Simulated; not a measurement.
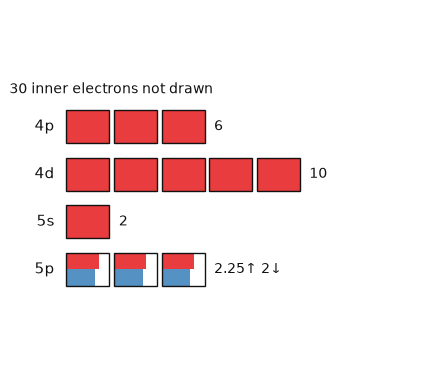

Figure 1. The outer shells as the input fills them: a box for each of the 2l + 1 orbitals, shaded by the share of the shell that is filled, up spin in the upper half and down spin in the lower, with the electron count at the right.

# Atomic calculation, with input and output: I (charge +0.75)

- system: I with charge +0.75 in the configuration [Kr] 4d10 5s2 5p4.25 (5p: 2.25 up, 2 down).
- method: scalar-relativistic Kohn-Sham, PBE, spin-polarised, spherical densities, finite nucleus (the in-house radial solver)

### Log
```
1s      1   1.0000       -1212.34289998
2s      1   1.0000        -187.53380283
2p      1   3.0000        -168.35140883
3s      1   1.0000         -38.05782778
3p      1   3.0000         -31.84090187
3d      1   5.0000         -22.52922964
4s      1   1.0000          -6.89544387
4p      1   3.0000          -4.94718169
4d      1   5.0000          -2.10633789
5s      1   1.0000          -0.88291898
5p      1   2.2500          -0.48797961
1s      2   1.0000       -1212.34259532
2s      2   1.0000        -187.53366600
2p      2   3.0000        -168.35115727
3s      2   1.0000         -38.05756616
3p      2   3.0000         -31.84060199
3d      2   5.0000         -22.52894272
4s      2   1.0000          -6.89481764
4p      2   3.0000          -4.94653974
4d      2   5.0000          -2.10531829
5s      2   1.0000          -0.87665831
5p      2   2.0000          -0.48152745
Etot -7115.885860357144
Ekin 7468.748644409181
Encl -17204.28933112489
Eh 2800.445240496336
Exc -180.79041413776963
err 5.9258667847459195e-09
it 14
```

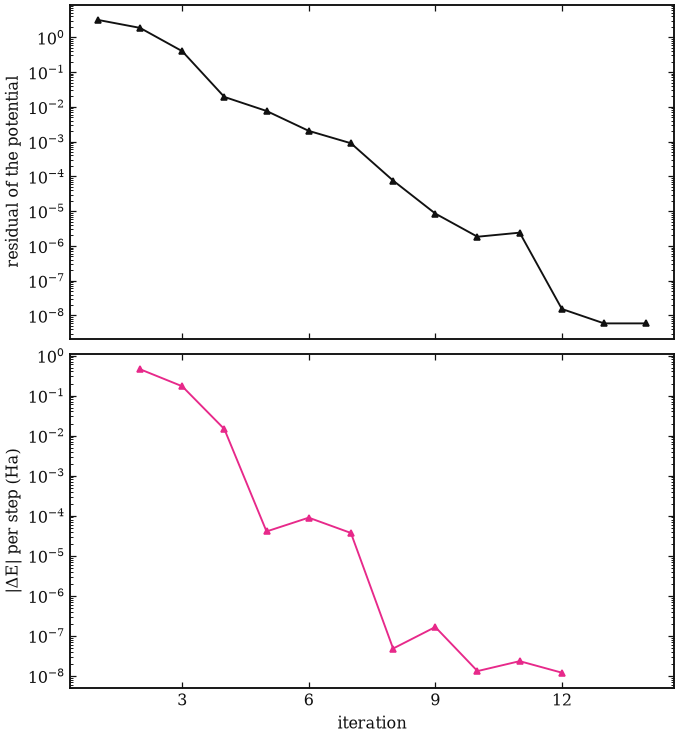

Figure 2. Convergence: residual of the potential and change of the energy from step to step (the smallest changes aren't drawn) against the iteration. The residual falls almost steadily, with no more than small rises or pauses. It goes from 3.2 to 5.9×10⁻⁹ in 14 steps.

### Slater integrals of the outer shells (hartree)

| integral | value |
| --- | --- |
| F0(5p,5p) | 0.3832 |
| F2(5p,5p) | 0.2049 |
| F0(5p,5s) | 0.4176 |
| G1(5p,5s) | 0.2732 |
| F0(5p,4d) | 0.4838 |
| F2(5p,4d) | 0.1284 |
| G1(5p,4d) | 0.0393 |
| G3(5p,4d) | 0.0362 |
| F0(5s,5s) | 0.4658 |
| F0(5s,4d) | 0.5720 |
| G2(5s,4d) | 0.0688 |
| F0(4d,4d) | 0.9809 |
| F2(4d,4d) | 0.4964 |
| F4(4d,4d) | 0.3293 |

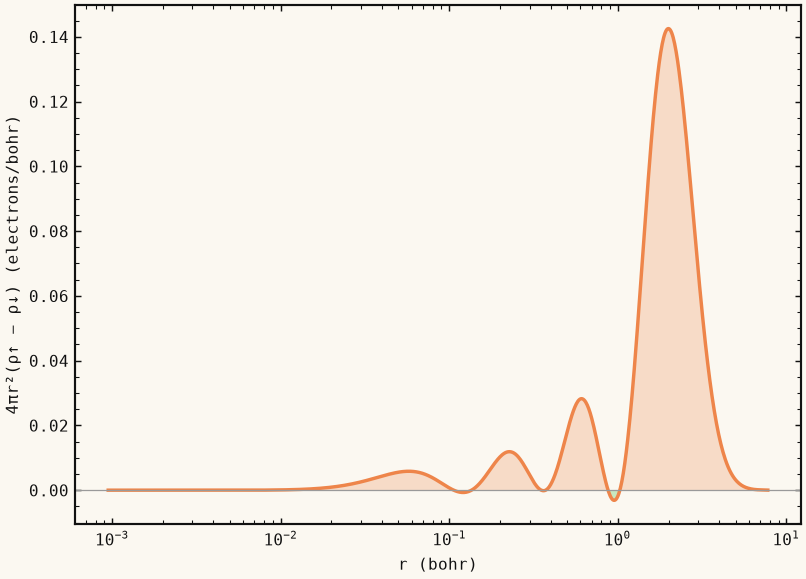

Figure 3. The radial spin density. The curve integrates to 0.25 unpaired electrons, held by 5p (+0.25). Its largest value, 0.143 electrons/bohr, lies near r = 2.0 bohr. Regions of the opposite sign are negligible.

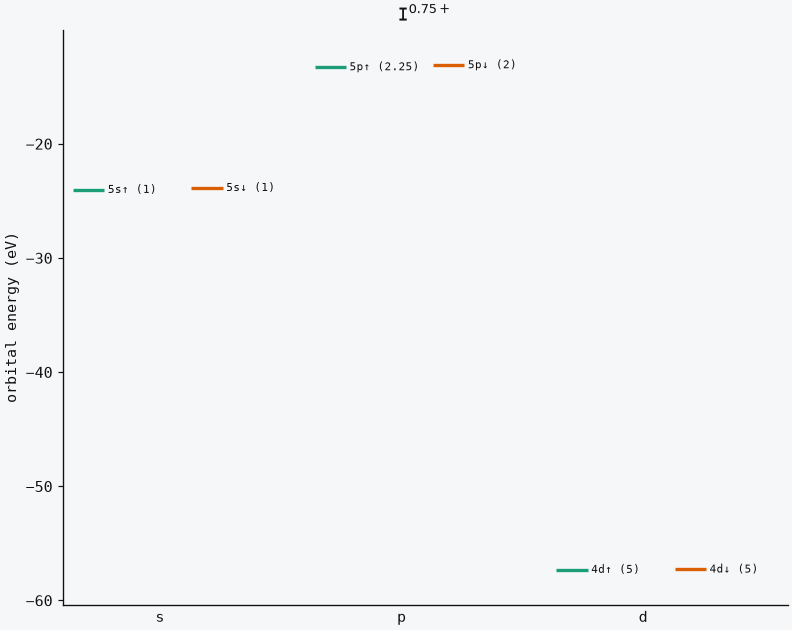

Figure 4. The outer levels are drawn by angular momentum (occupations in brackets, up spins at the left of each column and down spins at the right). The highest occupied level is 5p down at −13.1 eV. From the top down the occupied levels run 5p down (−13.1 eV), 5p up (−13.3 eV), 5s down (−23.9 eV), 5s up (−24.0 eV), 4d down (−57.3 eV), 4d up (−57.3 eV). The largest exchange splitting (down less up) among the shells drawn in both spins is that of 5p, 0.176 eV.

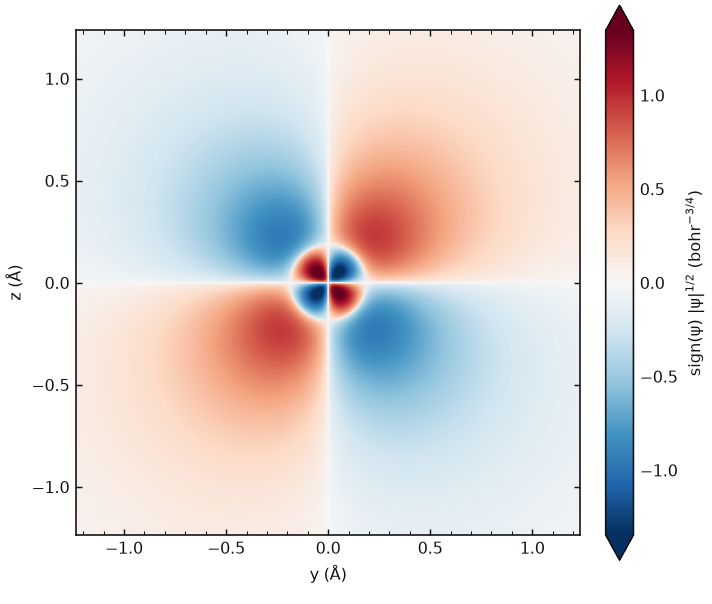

Figure 5. The 4d(yz) orbital of up spin. The radial function comes from the spherical calculation and is multiplied by a real spherical harmonic; the overall sign is chosen so that the largest lobe of P(r) is positive; at the scalar-relativistic level it is the large component. In the yz plane through the nucleus, the colour gives the signed square root of ψ. (1 bohr = 0.529 Å.) It has the nodal planes xy and xz and 1 radial node, at r = 0.353 bohr. The outermost maximum of P² lies at 0.778 bohr, ⟨r⟩ = 0.921 bohr, 90 % of the charge lies within 1.40 bohr, and the eigenvalue is −57.3 eV, with 5 electrons in the shell for this spin.

### Input file
```
Z 53
configuration [Kr] 4d10 5s2 5p2.25 5p2
relativity scalar-relativistic
functional pbe,pbe
spin polarised
nucleus finite rms 4.75 fm
c 137.035999084
```

Energies in input and log are in hartree, lengths in bohr (the nuclear radius in fm).

The run was one of a batch that the task file lists, launched with:
```bash
python <driver script> task.json out
```

### Results in brief

- outcome: converged
- total energy: −7115.8859 hartree
- kinetic energy: 7468.7486 hartree
- electron–nucleus energy: −17204.2893 hartree
- Hartree energy: 2800.4452 hartree
- exchange–correlation energy: −180.790414 hartree
- radius at density 0.001 e/bohr³: 4.27 bohr
- SCF iterations: 14
- hardware: 1 thread of Arm Neoverse N1, 77 GiB of memory available, shared host

Cost: the run behind this took 0.27 s on one thread of Arm Neoverse N1. The machine was shared, so the time is rough.
